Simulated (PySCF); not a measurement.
Ge₂H₇PSe (SMILES [PH2][GeH2][Se][GeH3])

| atom | x (Å) | y (Å) | z (Å) |
| --- | --- | --- | --- |
| P | 2.2595 | 1.0301 | -0.6205 |
| Ge | 1.2507 | -0.9543 | -0.0100 |
| Se | -0.5184 | -0.8587 | 1.5816 |
| Ge | -2.0599 | 0.1453 | 0.1774 |
| H | 1.0378 | 1.6617 | -0.8316 |
| H | 2.3229 | 1.4662 | 0.6971 |
| H | 0.7180 | -1.6948 | -1.2310 |
| H | 2.2456 | -1.9181 | 0.6113 |
| H | -3.4125 | 0.0044 | 0.8020 |
| H | -2.0634 | -0.4927 | -1.1853 |
| H | -1.7749 | 1.6136 | -0.0170 |

Geometry: GFN2-xTB.

All numbers below come from PBE0/def2-SVPD, SCF density, gas phase (PySCF).

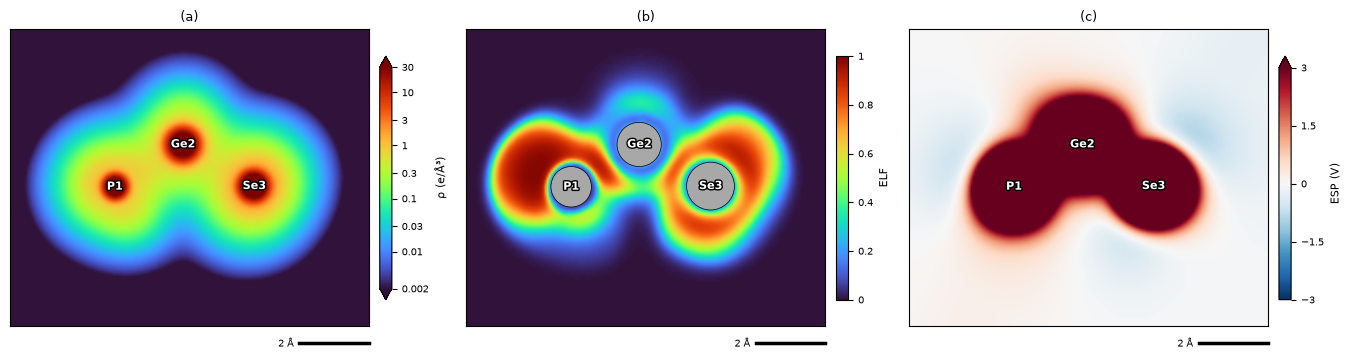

Figure 1. (a) total electron density; (b) ELF; (c) molecular electrostatic potential on the plane of atoms P1, Ge2 and Se3. Grey discs cover the atomic cores in the ELF map.

What does the map show?

Answer. Atoms in the plane: P, Ge and Se. Ge–P (2.31 Å): ρ is about 0.66 e/Å³ halfway; the ELF peaks at about 0.90 in the valence shell of P, 1.0 Å from its nucleus, and is about 0.85 at the midpoint. Ge–Se (2.38 Å): ρ at the midpoint is about 0.6 e/Å³; the ELF peaks at about 0.80 in the valence shell of Se, 1.1 Å from its nucleus, and is about 0.80 at the midpoint. The ELF also peaks beside Se3 and P1, away from the bonds: lone-pair regions. In this plane, outside the dense part of the molecule, the potential is most negative (−0.8 V) near Se3.

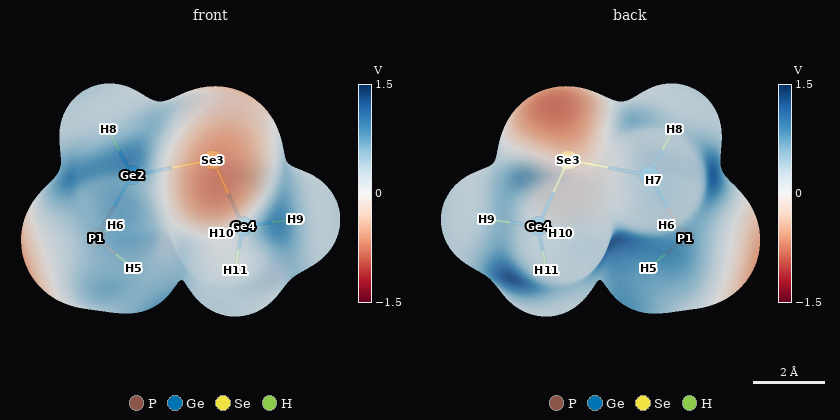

Figure 2. The electrostatic potential painted on the density surface at 0.002 e/bohr³, seen from the front and from behind; red is negative and blue positive.

Where is the surface potential most negative and most positive?

Answer. The most negative region (about −0.8 V) lies over Se3, the most positive (about +1.3 V) over Ge2 and Ge4.

Cost: the TDDFT PBE0/def2-SVPD run behind this (11 atoms in its input) took 30 s of wall time on one thread of Arm Neoverse V2, with a peak memory of 0.85 GiB. The host was shared with other jobs, which can slow a run.
